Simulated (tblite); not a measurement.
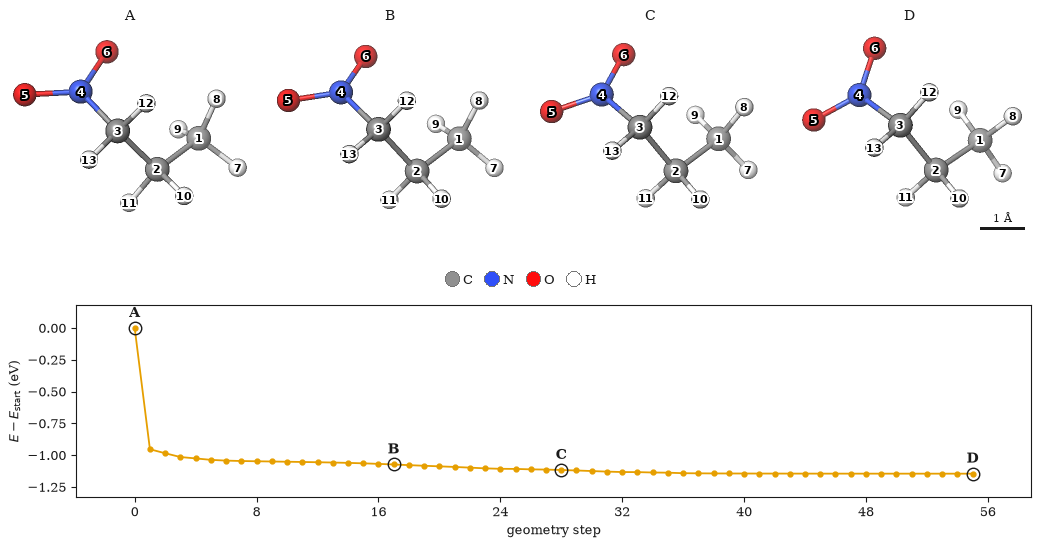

Frames of a relaxation of C$_{3}$H$_{7}$NO$_{2}$, marked on the history of the run. Style: ball-and-stick. Shown from a free direction.

Level of theory: GFN2-xTB geometry optimisation, gas phase (tblite 0.8.0). 

What happens along the run?

Answer. After 55 geometry steps the energy has fallen by 1.145 eV. O5 moves most after the best rigid fit: 0.77 Å. Largest moves by element: O 0.77 Å, H 0.57 Å, C 0.15 Å, N 0.14 Å. Some distances before and after: N4–O6 1.380 → 1.207 Å, N4–O5 1.274 → 1.207 Å, C1–H7 1.129 → 1.087 Å, C1–C2 1.486 → 1.523 Å. Among the angles between lasting bonds that change: C2–C3–N4 115.3° → 108.6°, H8–C1–H9 112.8° → 108.2°, O5–N4–O6 121.0° → 125.4°. Among other motions, groups turn about C3–N4 by about 35°, C1–C2 by about 25°. From step 0 to 17: O5 moves most (0.20 Å), energy −1.073 eV. From step 17 to 28: O5 moves most (0.33 Å), energy −0.044 eV. From step 28 to 55: O6 moves most (0.29 Å), energy −0.029 eV.

| step | E − E(0), eV |
| --- | --- |
| 0 | 0.0000 |
| 1 | -0.9529 |
| 2 | -0.9843 |
| 3 | -1.0141 |
| 4 | -1.0250 |
| 5 | -1.0363 |
| 6 | -1.0422 |
| 7 | -1.0454 |
| 8 | -1.0474 |
| 9 | -1.0492 |
| 10 | -1.0511 |
| 12 | -1.0550 |
| 15 | -1.0636 |
| 17 | -1.0727 |
| 19 | -1.0828 |
| 22 | -1.0974 |
| 24 | -1.1067 |
| 27 | -1.1128 |
| 29 | -1.1197 |
| 31 | -1.1287 |
| 34 | -1.1357 |
| 36 | -1.1412 |
| 38 | -1.1431 |
| 41 | -1.1440 |
| 43 | -1.1443 |
| 46 | -1.1447 |
| 48 | -1.1448 |
| 50 | -1.1448 |
| 53 | -1.1449 |
| 55 | -1.1449 |

Time and hardware: the GFN2-xTB geometry optimisation behind this (13 atoms in its input) took 0.23 s (wall time) on one thread of Intel Xeon 6975P-C, with a peak memory of 0.18 GiB. The host was shared with other jobs, which can slow a run.
